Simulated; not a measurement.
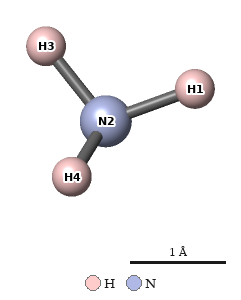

This is the input geometry for a relaxation of NH$_{3}$. Style: ball-and-stick. Shown at a tilt.

It is one of the separated reactants of a reaction.

These are results of RKS PBE0-D4/def2-TZVP, not measurements.

Input
```yaml
crystal:
  periodic: [false, false, false]
  atoms:
    - {symbol: H, position_ang: [0.441374, 1.064669, 0.535675]}
    - {symbol: N, position_ang: [-0.198027, 1.337717, -0.229851]}
    - {symbol: H, position_ang: [0.342627, 1.704572, -1.006526]}
    - {symbol: H, position_ang: [-0.804243, 2.077907, 0.105622]}
basis:
  gaussian: {orbitals: def2-TZVP}
hamiltonian: {xc: pbe0, dispersion: d4}
relax: {f_tol: 0.005, max_steps: 200}
```

Launched with:
```bash
dft run in.yaml --threads 8 --pin off --events-out ev --progress --plain --max-ram 19148MiB
```

> Predict the outcome.

Over 4 geometry steps the energy falls by 0.017 eV. The largest force component goes from 0.77 to 0.0017 eV/Å. The largest move after the best rigid fit is that of H1, 0.029 Å. By element the largest moves are H 0.029 Å, N 0.016 Å. Near-neighbour distances that change, for instance: H1–N2 1.034 → 1.013 Å. Bond angles that change, for instance: H1–N2–H3 109.4° → 107.0°. The run took 0.7 s on 8 threads of Intel Xeon Platinum 8488C (shared host).

History of the run:

```
step  E − E(0), eV  largest force component, eV/Å
   0        0.0000                         0.7697
   1       -0.0156                         0.1612
   2       -0.0163                         0.0959
   3       -0.0167                         0.0074
   4       -0.0167                         0.0017
```

The structure at the end:

```xyz
4

H     0.4336    1.0836    0.5150
N    -0.2069    1.3240   -0.2314
H     0.3484    1.7020   -0.9891
H    -0.7934    2.0753    0.1105
```
